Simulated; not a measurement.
# Lattice vibrations of SiTe₂ along high-symmetry lines

A single layer of SiTe₂ with a hexagonal cell, 3.2 Å from its lowest to its highest nuclei, a = 3.714 Å in the plane. Frequencies computed with LDA by linear response on a 6 × 6 × 1 mesh of wavevectors (a plane-wave cutoff of 420 eV and 18 × 18 × 1 k-points).

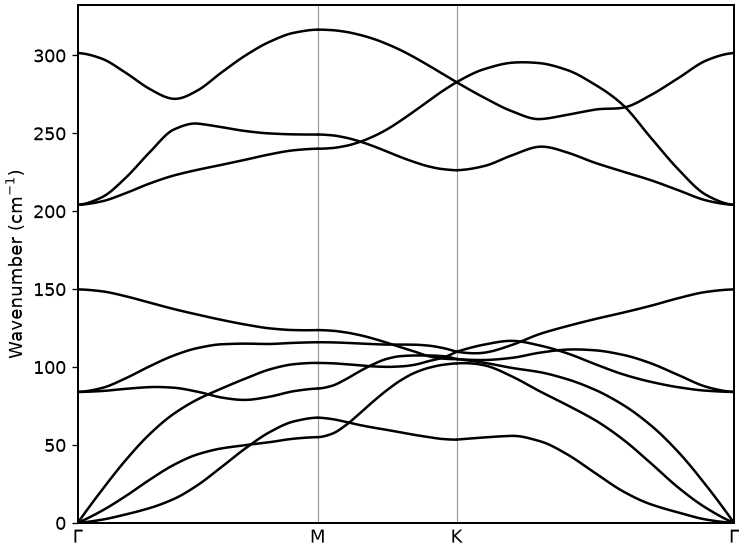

The top of the dispersion is 316 cm⁻¹, reached at M. Between 150 and 204 cm⁻¹ there are no modes; this gap parts the lower 6 branches from the upper 3 on these lines. The zero-point energy comes to 26.9 meV per atom.

| point | frequencies (cm⁻¹) |
| --- | --- |
| Γ | 0.0 (3×), 84.0 (2×), 150, 204 (2×), 302 |
| M | 55.0, 67.5, 86.2, 103, 116, 124, 240, 249, 316 |
| K | 53.4, 102, 105 (2×), 110 (2×), 226, 283 (2×) |

Run time: 18 min on 8 threads of Arm Neoverse V1, shared host (DFPT phonons, LDA, SiTe2, 3 atoms, k-mesh 18×18×1, cutoff 420 eV, q-mesh 6×6×1).
